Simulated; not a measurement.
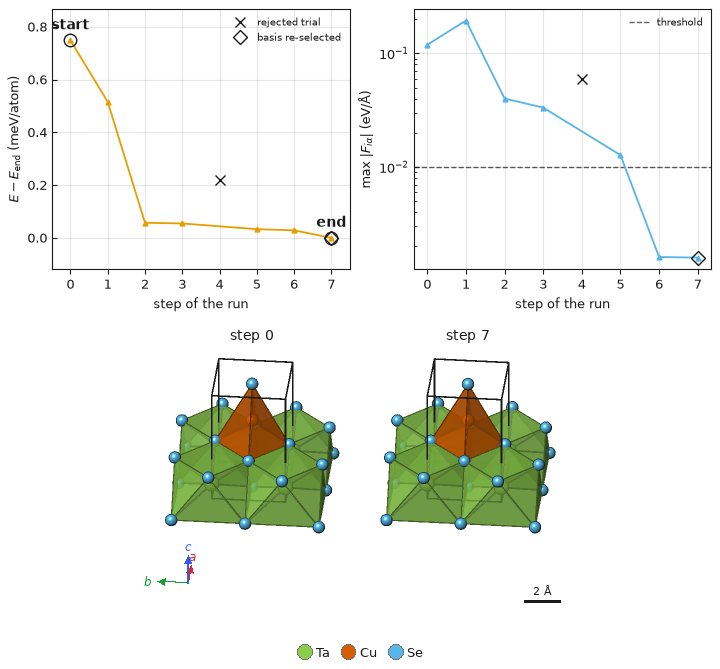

First and last geometry of a relaxation of crystalline TaCuSe3 (built on the tetragonal perovskite type), with the history of the run. The picture is a polyhedral view of the cell of the calculation, seen from a free direction.

Case: tetragonal perovskite type (P4mm, No. 99).

The calculation used DFT PBE, scalar-relativistic, plane waves, PAW.

Input
```yaml
crystal:
  lattice:
    - [4.1190625602, 0.0, 0.0]
    - [0.0, 4.1190625602, 0.0]
    - [0.0, 0.0, 6.6006421068]
  atoms:
    - { symbol: Ta, position: [0.0, 0.0, 0.1422672526] }
    - { symbol: Cu, position: [0.5, 0.5, 0.5998701038] }
    - { symbol: Se, position: [0.5, 0.5, 0.9529988221] }
    - { symbol: Se, position: [0.0, 0.5, 0.3824319107] }
    - { symbol: Se, position: [0.5, 0.0, 0.3824319107] }
basis:
  ecutwfc: 420
kpoints:
  mp_grid: { grid: [10, 10, 6] }
hamiltonian:
  xc: pbe
scf:
  occupations: { method: gaussian, width: 0.1 }
output:
  forces: true
  stress: true
  eigenvalues: true
relax:
  adjacent_minimum: "off"
  f_tol: 0.01
  max_steps: 80
  cell: { stress_tol: 0.05 }
```

Run as
```bash
dft run input.yaml --threads 1 --pin off --max-ram 2560MiB --backend cpu --events-out ev --progress --plain --runs-dir out
```

Question: What do the curves and the structures tell?

Answer: It converged. The largest move relative to the cell is that of Ta1, 0.009 Å along +c. By element the largest moves are Ta 0.009 Å, Cu 0.008 Å, Se 0.002 Å. The drawn cell changes as follows: a = b 4.119 → 4.144 Å (+0.6 %), c 6.601 → 6.570 Å (−0.5 %); the volume changes by +0.8 %. Among the contacts that change: Ta1–Se3 3.169 → 3.186 Å. The space group stays P4mm (No. 99). Over 5 accepted moves (7 points after the start) the energy falls by 0.7 meV per atom. Largest force component: 0.12 eV/Å at the start, 0.0016 eV/Å at the end. The pressure goes from 0.32 to −0.01 GPa. The line search rejected the trial step at point 4 of the run. The SCF was repeated once at an unchanged geometry on a basis and grid sized afresh for the cell, which shifted the energy by less than 0.05 meV per atom at most.

Run time: the PBE cell relaxation behind this (5 atoms in its input) took 7.1 min on one thread of Arm Neoverse V1, with a peak memory of 0.62 GiB. The host was shared with other jobs. The program was a development build.
